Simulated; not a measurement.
# Y on Zr(0001): change of the work function

Aim: the work function of Zr(0001) at several coverages of Y (fcc site), and the dipole that each adsorbate carries.

Program: an electronic-structure code. Level of theory: plane-wave DFT, PBE, built-in PAW. Results are calculated unless marked as measured.

## Step 1: The structure

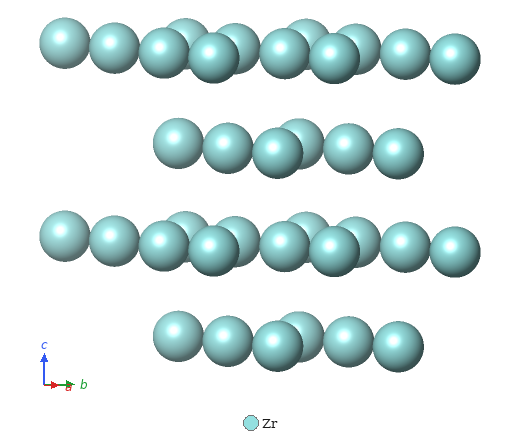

The starting structure, seen from the side, with the c axis up (zirconium light teal). 3×2×1 cells are drawn. Some periodic images of atoms are drawn too.

The cell holds 4 atoms: 4 Zr. Cell: a = 3.230 Å, b = 3.230 Å, c = 25.718 Å, α = 90.0°, β = 90.0°, γ = 60.0°. Vacuum lies along c.

## Step 2: The clean slab

The bare slab comes first, as the zero from which every change is counted. The two lowest layers are held at bulk places and the upper ones relax. The dipole correction removes the false field that a one-sided slab makes across the periodic vacuum, so each face gets a flat vacuum level of its own.

File input.yaml:

```yaml
crystal:
  lattice:
    - [3.23, 0.0, 0.0]
    - [1.615, 2.7972620542, 0.0]
    - [0.0, 0.0, 25.718085]
  atoms:
    - { symbol: Zr, position: [0.6666666667, 0.6666666667, 0.3499482951] }
    - { symbol: Zr, position: [0.0, 0.0, 0.449982765] }
    - { symbol: Zr, position: [0.6666666667, 0.6666666667, 0.550017235] }
    - { symbol: Zr, position: [0.0, 0.0, 0.6500517049] }
kpoints:
  mp_grid: { grid: [12, 12, 1] }
hamiltonian:
  xc: pbe
scf:
  occupations: { method: fermi_dirac, width: 0.1 }
  convergence: { dr2_threshold: 1.0e-08 }
efield:
  axis: 3
  dipole_correction: true
  ramp_position: 0.97
  ramp_width: 0.06
relax:
  f_tol: 0.02
  max_steps: 60
  constraints: [{ sites: [0, 1] }]
output:
  write_potential: true
  write_density: true
  volumetric_format: npy
```

Launch:

```sh
dft run input.yaml --threads 4 --pin off --max-ram 16384MiB --backend cpu --events-out ev --progress --plain --runs-dir out
```

Numbers of over 12 decimals in the logs are rounded to 6 here.

Log:

```text
Engine: dft, aarch64-unknown-linux-gnu
Pseudopotentials: kind: paw
Pseudopotential: Zr, paw, valence charge 12, recommended cutoff 420 eV (normal), Zr.paw
Functional definition: PBE
  parameter kappa = 0.804
  parameter beta = 0.066725
  exchange = pbe_x(kappa = kappa, mu = beta*pi^2/3)
  correlation = pbe_c(beta = beta)
Crystal: 4 atoms, lattice volume = 232.367 Å³
Basis set: ecut = 420 eV, 4609 PW (Γ), exchange–correlation on 48×48×360 points (8 copies of the dense FFT grid, shifted against one another)
Bands: 29, of which v1, the nominal top of the filled ones, is band 24 counted from 1 (23 counted from 0)
Symmetry: 6 space group operations
k-points: 19 of 144 (time reversal used)
Non-local potential: Zr, projectors of the file, l = 0: 3, l = 1: 2, l = 2: 2, l = 3: 2
PAW form: soft (Blöchl's): semilocal exchange-correlation on the pseudo side does not see the compensation charge
PAW one-centre angular grid: Zr, 590 points (default); XC on 64 Gauss nodes
Initial density: superposition of atomic densities (neutral atoms: chi_scale 0, normalization atom), corrected by the library's trained network
Initial wavefunctions: pseudopotential atomic-orbital guess
Functional: x = pbe(κ = 0.804, μ = 0.219515), c = pbe(β = 0.066725)
SCF iter   1: F=—  HF=-16733.557492 eV  |F-HF|=—  |Δ(HF+E_count)|=         —  Δρ=4.44e-3  dr2=5.33e-1  ethr=1.77e-3  p=-0.000 e·Å  D=-3.08e-14 V/Å  ΔV_dip=0.00 eV  dr2_dipole=1.07e-7  V_vac-E_F(+/−)=4.13/4.13 eV  ⟨swp⟩=5.6  Hψ=5350  notcnv=0
efield: sawtooth ramp at fractional position 0.9700 (set: `efield.ramp_position`, or a place that a band, a saddle search or an elastic batch's reference lends), width 0.0600; the density the first Hamiltonian is built on has a dipole p = -0.000 e·Å; the dipole correction subtracts the counter field D = -3.08e-14 V/Å, which shifts the + side's vacuum level by +0.00 eV against the − side's; the planar-averaged density in the ramp window peaks in size at 2.6e-5 e/Å³
automatic band count: the SCF goes on with 34 bands, as 29 were too few: the levels above may hold too much charge
preconditioner: auto → LDOS  [metal: Δε(μ)=0.039 eV  Ē_g=3.166 eV  σ=0.100 eV  W_gap=0.10  n_scr=16 (ndim 8)  ℏωp=9.7 eV  f_vac=0.521  D(μ)=7.16/eV (n_scr^D=48)  β→1.0]
SCF iter   2: F=—  HF=-16733.547518 eV  |F-HF|=—  |Δ(HF+E_count)|=   9.97e-3  Δρ=1.07e-3  dr2=7.25e-3  ethr=1.11e-3  p=0.000 e·Å  D=1.44e-5 V/Å  ΔV_dip=-0.00 eV  dr2_dipole=5.05e-9  V_vac-E_F(+/−)=4.15/4.15 eV  ⟨swp⟩=1.6  Hψ=814  notcnv=0
SCF iter   3: F=—  HF=-16733.548011 eV  |F-HF|=—  |Δ(HF+E_count)|=   4.93e-4  Δρ=4.15e-4  dr2=2.47e-3  ethr=1.51e-5  p=0.000 e·Å  D=3.77e-6 V/Å  ΔV_dip=-0.00 eV  dr2_dipole=2.22e-8  V_vac-E_F(+/−)=4.17/4.17 eV  ⟨swp⟩=2.7  Hψ=1033  notcnv=0
SCF iter   4: F=—  HF=-16733.548012 eV  |F-HF|=—  |Δ(HF+E_count)|=   1.52e-6  Δρ=1.52e-4  dr2=1.70e-4  ethr=5.15e-6  p=0.000 e·Å  D=2.33e-6 V/Å  ΔV_dip=-0.00 eV  dr2_dipole=5.95e-9  V_vac-E_F(+/−)=4.17/4.17 eV  ⟨swp⟩=1.5  Hψ=817  notcnv=0
SCF iter   5: F=—  HF=-16733.548028 eV  |F-HF|=—  |Δ(HF+E_count)|=   1.60e-5  Δρ=4.96e-5  dr2=8.65e-6  ethr=3.55e-7  p=0.000 e·Å  D=5.99e-7 V/Å  ΔV_dip=-0.00 eV  dr2_dipole=1.25e-10  V_vac-E_F(+/−)=4.18/4.18 eV  ⟨swp⟩=2.2  Hψ=881  notcnv=0
SCF iter   6: F=—  HF=-16733.547888 eV  |F-HF|=—  |Δ(HF+E_count)|=   1.41e-4  Δρ=1.68e-5  dr2=1.31e-6  ethr=1.80e-8  p=0.000 e·Å  D=4.17e-7 V/Å  ΔV_dip=-0.00 eV  dr2_dipole=6.41e-11  V_vac-E_F(+/−)=4.18/4.18 eV  ⟨swp⟩=2.1  Hψ=956  notcnv=0
SCF iter   7: F=—  HF=-16733.547888 eV  |F-HF|=—  |Δ(HF+E_count)|=   6.91e-7  Δρ=5.91e-6  dr2=1.27e-7  ethr=2.73e-9  p=0.000 e·Å  D=1.54e-7 V/Å  ΔV_dip=-0.00 eV  dr2_dipole=2.77e-11  V_vac-E_F(+/−)=4.18/4.18 eV  ⟨swp⟩=2.0  Hψ=906  notcnv=0
SCF iter   8: F=-16733.547888 eV  HF=-16733.547888 eV  |F-HF|=4.81e-8  |Δ(HF+E_count)|=   6.78e-8  Δρ=1.61e-6  dr2=6.81e-9  ethr=2.08e-11  p=0.000 e·Å  D=8.39e-8 V/Å  ΔV_dip=-0.00 eV  dr2_dipole=3.85e-12  V_vac-E_F(+/−)=4.18/4.18 eV  ⟨swp⟩=7.9  Hψ=4633  notcnv=0
SCF 1 converged in 8 iterations: F = -16733.547888 eV  dr2 = 6.81e-9
  greatest PAW one-centre occupation: 0.996 electrons in one spin orbital (limit 2), on the Zr atom at site 0 (counted from 0), in its partial waves of l = 0
relax step   1: F+E_penalty+E_count = -16733.54788850 eV  Δ(F+E_penalty+E_count) = +0.000e0 eV  max|allowed force component| = 6.086e-1 eV/Å  Δτ_max = 0.0000 Å  (8 SCF iters, accepted)
Bands: 34, of which v1, the nominal top of the filled ones, is band 24 counted from 1 (23 counted from 0)
Initial density: handed on by an earlier stage of this run
Initial wavefunctions: those handed on with the density
SCF iter   1: F=—  HF=-16733.682250 eV  |F-HF|=—  |Δ(HF+E_count)|=         —  Δρ=8.16e-3  dr2=2.95e0  ethr=3.10e-3  p=0.000 e·Å  D=2.63e-8 V/Å  ΔV_dip=-0.00 eV  dr2_dipole=4.96e-1  V_vac-E_F(+/−)=4.17/4.17 eV  ⟨swp⟩=3.9  Hψ=1617  notcnv=1
efield: sawtooth ramp at fractional position 0.9700 (set: `efield.ramp_position`, or a place that a band, a saddle search or an elastic batch's reference lends), width 0.0600; the density the first Hamiltonian is built on has a dipole p = 0.000 e·Å; the dipole correction subtracts the counter field D = 2.63e-8 V/Å, which shifts the + side's vacuum level by -0.00 eV against the − side's; the planar-averaged density in the ramp window peaks in size at 6.6e-7 e/Å³
preconditioner: auto → LDOS  [metal: Δε(μ)=0.013 eV  Ē_g=3.209 eV  σ=0.100 eV  W_gap=0.03  n_scr=16 (ndim 8)  ℏωp=9.7 eV  f_vac=0.523  D(μ)=6.61/eV (n_scr^D=36)  β→1.0]
SCF iter   2: F=—  HF=-16733.583618 eV  |F-HF|=—  |Δ(HF+E_count)|=   9.86e-2  Δρ=3.85e-3  dr2=1.51e-1  ethr=3.10e-3  p=0.006 e·Å  D=4.52e-3 V/Å  ΔV_dip=-0.12 eV  dr2_dipole=7.53e-3  V_vac-E_F(+/−)=4.08/4.19 eV  ⟨swp⟩=2.1  Hψ=1007  notcnv=0
SCF iter   3: F=—  HF=-16733.575182 eV  |F-HF|=—  |Δ(HF+E_count)|=   8.44e-3  Δρ=1.72e-3  dr2=3.30e-2  ethr=3.14e-4  p=0.002 e·Å  D=1.91e-3 V/Å  ΔV_dip=-0.05 eV  dr2_dipole=1.60e-3  V_vac-E_F(+/−)=4.14/4.19 eV  ⟨swp⟩=2.1  Hψ=1085  notcnv=0
SCF iter   4: F=—  HF=-16733.570450 eV  |F-HF|=—  |Δ(HF+E_count)|=   4.73e-3  Δρ=3.20e-4  dr2=1.62e-3  ethr=6.87e-5  p=0.003 e·Å  D=2.32e-3 V/Å  ΔV_dip=-0.06 eV  dr2_dipole=6.30e-4  V_vac-E_F(+/−)=4.12/4.18 eV  ⟨swp⟩=2.2  Hψ=884  notcnv=0
SCF iter   5: F=—  HF=-16733.570491 eV  |F-HF|=—  |Δ(HF+E_count)|=   4.15e-5  Δρ=8.70e-5  dr2=4.19e-5  ethr=3.38e-6  p=0.003 e·Å  D=2.22e-3 V/Å  ΔV_dip=-0.06 eV  dr2_dipole=8.73e-12  V_vac-E_F(+/−)=4.13/4.18 eV  ⟨swp⟩=1.8  Hψ=842  notcnv=0
[...]
SCF iter   2: F=—  HF=-16733.588226 eV  |F-HF|=—  |Δ(HF+E_count)|=   1.75e-2  Δρ=1.52e-3  dr2=1.85e-2  ethr=1.00e-3  p=0.000 e·Å  D=1.96e-4 V/Å  ΔV_dip=-0.01 eV  dr2_dipole=1.41e-3  V_vac-E_F(+/−)=4.18/4.18 eV  ⟨swp⟩=2.1  Hψ=746  notcnv=0
SCF iter   3: F=—  HF=-16733.587671 eV  |F-HF|=—  |Δ(HF+E_count)|=   5.55e-4  Δρ=9.07e-4  dr2=7.70e-3  ethr=3.86e-5  p=0.002 e·Å  D=1.21e-3 V/Å  ΔV_dip=-0.03 eV  dr2_dipole=1.55e-4  V_vac-E_F(+/−)=4.15/4.18 eV  ⟨swp⟩=2.0  Hψ=1095  notcnv=0
SCF iter   4: F=—  HF=-16733.586446 eV  |F-HF|=—  |Δ(HF+E_count)|=   1.23e-3  Δρ=2.74e-4  dr2=8.39e-4  ethr=1.60e-5  p=0.001 e·Å  D=8.17e-4 V/Å  ΔV_dip=-0.02 eV  dr2_dipole=2.72e-5  V_vac-E_F(+/−)=4.16/4.18 eV  ⟨swp⟩=2.4  Hψ=905  notcnv=0
SCF iter   5: F=—  HF=-16733.586352 eV  |F-HF|=—  |Δ(HF+E_count)|=   9.43e-5  Δρ=8.20e-5  dr2=6.18e-5  ethr=1.75e-6  p=0.001 e·Å  D=5.20e-4 V/Å  ΔV_dip=-0.01 eV  dr2_dipole=1.67e-7  V_vac-E_F(+/−)=4.17/4.18 eV  ⟨swp⟩=2.2  Hψ=858  notcnv=0
SCF iter   6: F=—  HF=-16733.586339 eV  |F-HF|=—  |Δ(HF+E_count)|=   1.30e-5  Δρ=1.74e-5  dr2=2.75e-6  ethr=1.29e-7  p=0.001 e·Å  D=4.48e-4 V/Å  ΔV_dip=-0.01 eV  dr2_dipole=4.52e-8  V_vac-E_F(+/−)=4.17/4.18 eV  ⟨swp⟩=2.4  Hψ=943  notcnv=0
SCF iter   7: F=—  HF=-16733.586204 eV  |F-HF|=—  |Δ(HF+E_count)|=   1.35e-4  Δρ=3.61e-6  dr2=7.09e-8  ethr=5.73e-9  p=0.001 e·Å  D=4.12e-4 V/Å  ΔV_dip=-0.01 eV  dr2_dipole=1.38e-8  V_vac-E_F(+/−)=4.17/4.18 eV  ⟨swp⟩=2.2  Hψ=939  notcnv=0
SCF iter   8: F=-16733.586204 eV  HF=-16733.586204 eV  |F-HF|=4.09e-9  |Δ(HF+E_count)|=   3.16e-8  Δρ=1.22e-6  dr2=9.28e-9  ethr=2.08e-11  p=0.001 e·Å  D=4.07e-4 V/Å  ΔV_dip=-0.01 eV  dr2_dipole=1.17e-9  V_vac-E_F(+/−)=4.17/4.18 eV  ⟨swp⟩=9.7  Hψ=4356  notcnv=0
SCF 3 converged in 8 iterations: F = -16733.586204 eV  dr2 = 9.28e-9
relax step   3: F+E_penalty+E_count = -16733.58620364 eV  Δ(F+E_penalty+E_count) = -1.585e-2 eV  max|allowed force component| = 5.321e-2 eV/Å  Δτ_max = 0.0631 Å  (8 SCF iters, accepted)
SCF iter   1: F=—  HF=-16733.587053 eV  |F-HF|=—  |Δ(HF+E_count)|=         —  Δρ=4.83e-4  dr2=5.16e-3  ethr=3.16e-4  p=0.001 e·Å  D=4.07e-4 V/Å  ΔV_dip=-0.01 eV  dr2_dipole=1.05e-5  V_vac-E_F(+/−)=4.17/4.18 eV  ⟨swp⟩=2.0  Hψ=1029  notcnv=0
efield: sawtooth ramp at fractional position 0.9700 (set: `efield.ramp_position`, or a place that a band, a saddle search or an elastic batch's reference lends), width 0.0600; the density the first Hamiltonian is built on has a dipole p = 0.001 e·Å; the dipole correction subtracts the counter field D = 4.07e-4 V/Å, which shifts the + side's vacuum level by -0.01 eV against the − side's; the planar-averaged density in the ramp window peaks in size at 5.7e-7 e/Å³
preconditioner: auto → LDOS  [metal: Δε(μ)=0.004 eV  Ē_g=3.183 eV  σ=0.100 eV  W_gap=0.01  n_scr=16 (ndim 8)  ℏωp=9.7 eV  f_vac=0.522  D(μ)=6.82/eV (n_scr^D=48)  β→1.0]
SCF iter   2: F=—  HF=-16733.586760 eV  |F-HF|=—  |Δ(HF+E_count)|=   2.92e-4  Δρ=2.72e-4  dr2=1.00e-3  ethr=1.08e-5  p=0.001 e·Å  D=9.51e-4 V/Å  ΔV_dip=-0.02 eV  dr2_dipole=2.26e-5  V_vac-E_F(+/−)=4.15/4.18 eV  ⟨swp⟩=2.1  Hψ=911  notcnv=0
SCF iter   3: F=—  HF=-16733.586702 eV  |F-HF|=—  |Δ(HF+E_count)|=   5.86e-5  Δρ=8.73e-5  dr2=6.36e-5  ethr=2.09e-6  p=0.001 e·Å  D=6.71e-4 V/Å  ΔV_dip=-0.02 eV  dr2_dipole=7.28e-7  V_vac-E_F(+/−)=4.16/4.18 eV  ⟨swp⟩=2.1  Hψ=839  notcnv=0
SCF iter   4: F=—  HF=-16733.586682 eV  |F-HF|=—  |Δ(HF+E_count)|=   1.96e-5  Δρ=2.43e-5  dr2=2.38e-6  ethr=1.32e-7  p=0.001 e·Å  D=6.62e-4 V/Å  ΔV_dip=-0.02 eV  dr2_dipole=5.94e-9  V_vac-E_F(+/−)=4.16/4.18 eV  ⟨swp⟩=2.1  Hψ=1056  notcnv=0
SCF iter   5: F=—  HF=-16733.586552 eV  |F-HF|=—  |Δ(HF+E_count)|=   1.30e-4  Δρ=6.36e-6  dr2=2.66e-7  ethr=4.97e-9  p=0.001 e·Å  D=6.28e-4 V/Å  ΔV_dip=-0.02 eV  dr2_dipole=1.02e-11  V_vac-E_F(+/−)=4.16/4.18 eV  ⟨swp⟩=2.1  Hψ=870  notcnv=0
SCF iter   6: F=—  HF=-16733.586552 eV  |F-HF|=—  |Δ(HF+E_count)|=   9.85e-8  Δρ=2.51e-6  dr2=6.71e-8  ethr=5.53e-10  p=0.001 e·Å  D=6.03e-4 V/Å  ΔV_dip=-0.02 eV  dr2_dipole=4.48e-9  V_vac-E_F(+/−)=4.16/4.18 eV  ⟨swp⟩=2.4  Hψ=942  notcnv=0
SCF iter   7: F=-16733.586552 eV  HF=-16733.586552 eV  |F-HF|=1.46e-9  |Δ(HF+E_count)|=   6.63e-9  Δρ=9.70e-7  dr2=6.97e-9  ethr=2.08e-11  p=0.001 e·Å  D=5.86e-4 V/Å  ΔV_dip=-0.02 eV  dr2_dipole=4.64e-10  V_vac-E_F(+/−)=4.16/4.18 eV  ⟨swp⟩=6.9  Hψ=4304  notcnv=0
SCF 4 converged in 7 iterations: F = -16733.586552 eV  dr2 = 6.97e-9
relax step   4: F+E_penalty+E_count = -16733.58655243 eV  Δ(F+E_penalty+E_count) = -3.488e-4 eV  max|allowed force component| = 8.148e-3 eV/Å  Δτ_max = 0.0117 Å  (7 SCF iters, accepted)
NSCF: frozen V_eff on 19 k-points
the band table was solved once a step of the walk had ended and its energy, with any forces and stress, was formed, with the checks that follow a solve (2926 applications of the Hamiltonian). They found nothing against the state; the energy, forces and stress were not computed again (output.eigenvalues in the input reference)
WARN: The input density's exchange-correlation potential varies sharply where the density is thin. Do not read a vacuum level from v_tot or v_xc, or from such a field of the output density. On a cell that repeats whose density bears no net charge and no dipole along the vacuum's axis use v_es (v_loc + v_h of the components); under efield.dipole_correction with no amplitude use v_es + v_field, which holds any external [...]
SCF converged after 7 iterations
Free energy (F): -16733.586552 eV
Harris-Foulkes:  -16733.586552 eV  (|F-HF|=1.46e-9)
Internal energy: -16733.365929 eV  (E = F + TS)
E sigma→0 (E₀):  -16733.476241 eV
Entropy (-TS):   -0.220623 eV (-55.156 meV/atom)
Fermi energy:    3.221640 eV
Dipole field:    D = 0.000559 V/Å  (p = 0.000718 e·Å, saw-weighted, corrected)
Work function:   Φ+ = 4.1653 eV   Φ− = 4.1797 eV
Levels:          The Fermi level and band energies are counted from a zero that moves with the ramp; work functions are not
--- Per-component energies (eV) ---
  E_band       = -903.791514
  E_kinetic    = 1326.002279
  E_local      = -39066.160198  (includes V_loc(G=0)·N_el)
  E_nonlocal   = 323.579393
  E_hartree    = 18796.930185
  E_xc         = -642.831300
  E_vxc        = -758.598660  (∫ρ·V_xc dr)
  E_paw        = -11816.668412  (= ΣΔE_a)
  E_vpaw       = -322.475559  (= ΣTr[D̂ρ^β])
  E_aug_tail   = 0.000098  (compensation charges beyond the density's cutoff)
  E_efield     = 0.000000  (sawtooth field / dipole correction)
  E_vefield    = -0.000443  (∫n·V_field dr)
  E_ewald      = 14345.782025
  E_smearing   = -0.220623  (= −TS)
  E_closure    = 0.000000  (closes the sum)
  Σ components = -16733.586552   (vs F -16733.586552, Δ=0.00e0)
--- Forces (eV/Å), atoms counted from 1 ---
  atom   1  Zr     0.00000000    -0.00000000     0.45026778
  atom   2  Zr    -0.00000000     0.00000000    -0.44766616
  atom   3  Zr     0.00000000    -0.00000000    -0.00814794
  atom   4  Zr     0.00000000     0.00000000     0.00554617
  max |Σ_I F_I| component: 1.43e-7 eV/Å
--- Band table (eV; the first three rows and the last of 19) ---
  k-point 0: bands = [... 20 lower, 2.9732, 3.2750, 3.7893, 3.8564, 3.9939, 3.9939, 4.0865, 4.0865, ... 6 higher]
  k-point 1: bands = [... 20 lower, 2.8778, 3.2564, 3.5627, 3.6203, 3.8534, 3.9788, 4.1411, 4.2093, ... 6 higher]
  k-point 2: bands = [... 20 lower, 2.5727, 2.9194, 3.0801, 3.3553, 3.5026, 3.6525, 4.0458, 4.2786, ... 6 higher]
  k-point 18: bands = [... 20 lower, 2.1808, 2.4031, 2.4729, 3.2680, 3.2803, 3.3333, 3.3858, 3.4952, ... 6 higher]
--- Relaxed structure (4 steps of the walk, 4 accepted, 0 SCFs on fresh bases) ---
  F+E_penalty+E_count = -16733.58655243 eV   max|allowed force component| = 8.148e-3 eV/Å
  atoms:
    - { symbol: Zr, position: [0.666667, 0.666667, 0.3499482951] }
    - { symbol: Zr, position: [0.0, 0.0, 0.449982765] }
    - { symbol: Zr, position: [0.666667, 0.666667, 0.553889] }
    - { symbol: Zr, position: [-1.312544850788687e-18, -4.428137159959304e-19, 0.648750] }
```

It took 14 s on 4 threads of Arm Neoverse V1, shared host; peak memory 0.57 GiB.

Relaxation path:

```tsv
step	energy less that of the first step (eV)	largest force component (eV/Å)
1	0.0000	0.6086
2	-0.0225	0.4689
3	-0.0383	0.0532
4	-0.0387	0.0081
```

Forces are held to the 6 operations that the run works with; a distortion that breaks them can't arise in this run.

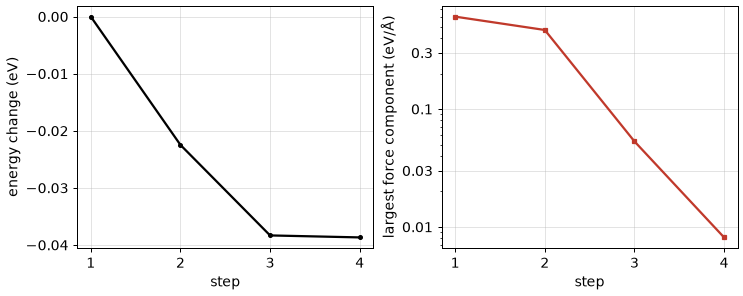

Energy and largest force along the relaxation.

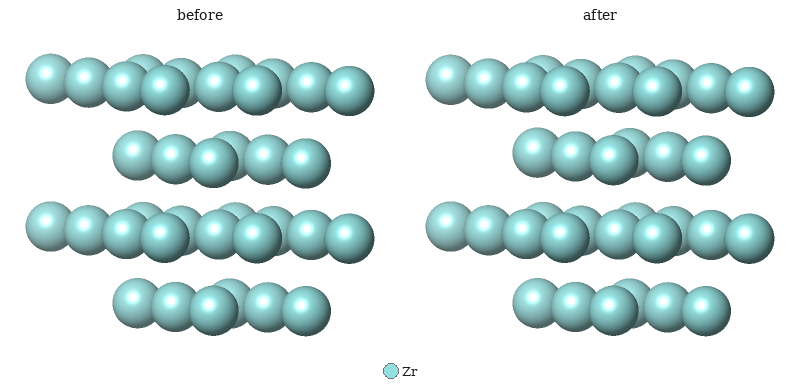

The structure before and after the relaxation, drawn at the same scale.

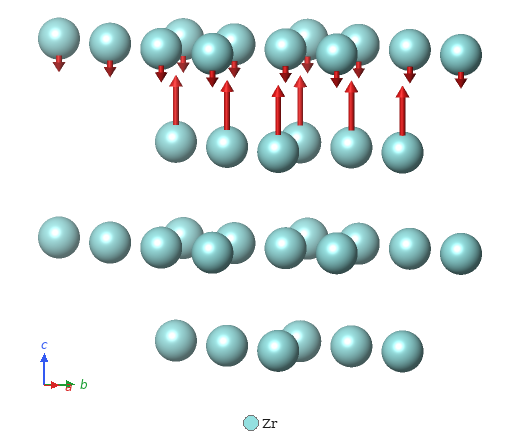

Displacements in the relaxation, exaggerated; the longest in the cell stands for 0.10 Å. 3×2×1 cells are drawn. Some periodic images of atoms are drawn too.

The atoms that moved most (Å):

```tsv
atom	dx	dy	dz	length
Zr3	0.000	0.000	0.100	0.100
Zr4	0.000	0.000	-0.033	0.033
```

The relaxed structure:

```xyz
4
Lattice="3.2300 0.0000 0.0000 1.6150 2.7973 0.0000 0.0000 0.0000 25.7181" Properties=species:S:1:pos:R:3
Zr    3.2300    1.8648    9.0000
Zr    0.0000    0.0000   11.5727
Zr    3.2300    1.8648   14.2450
Zr    0.0000    0.0000   16.6846
```

This step gave:

* energy at zero smearing: -16733.4762 eV
* work function, upper face: 4.165 eV
* dipole along the normal: 7.18e-4 e·Å

Running mean over 2.573 Å of the planar mean; the ramp of the sawtooth is left out. Table of electron's electrostatic potential energy less the Fermi level by z:

```tsv
z (Å)	electron's electrostatic potential energy less the Fermi level (eV)
4	4.18
5	4.15
6	3.92
7	2.15
8	-5.14
9	-8.45
10	-8.32
11	-8.29
12	-8.16
13	-7.60
14	-8.25
15	-9.02
16	-9.04
17	-8.19
18	-2.56
19	3.09
20	4.03
21	4.15
22	4.16
```

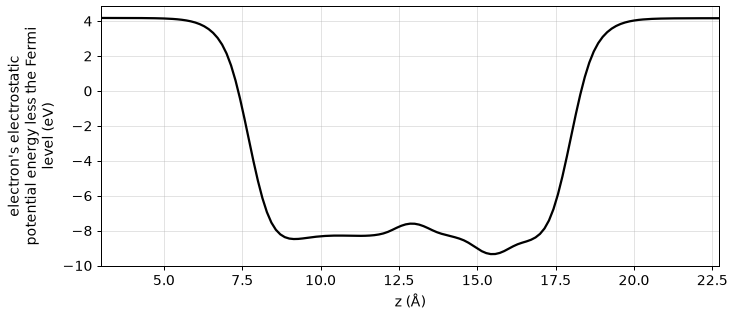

Electron's electrostatic potential energy less the Fermi level against z.

The relaxation took 4 steps and lowered the energy by 0.039 eV; the largest force on the free atoms ends at 0.0081 eV/Å.

The work function of the upper face is 4.17 eV.

[end of part 1 of 4]

[Logs are printed without paths, hosts, clocks, repeated set-up lines and the standing remarks that a program may print on its own settings, such as how far it seeks lower states.]

[Hosts, paths, dates, database ids (printed as entryN), source tags and the programs' standing remarks are cut or masked in the printed files.]

[Maps of the electrostatic potential energy from the program leave out the sawtooth potential of an applied field or a dipole correction, so their vacuum need not be flat; planar profiles and work functions include it.]
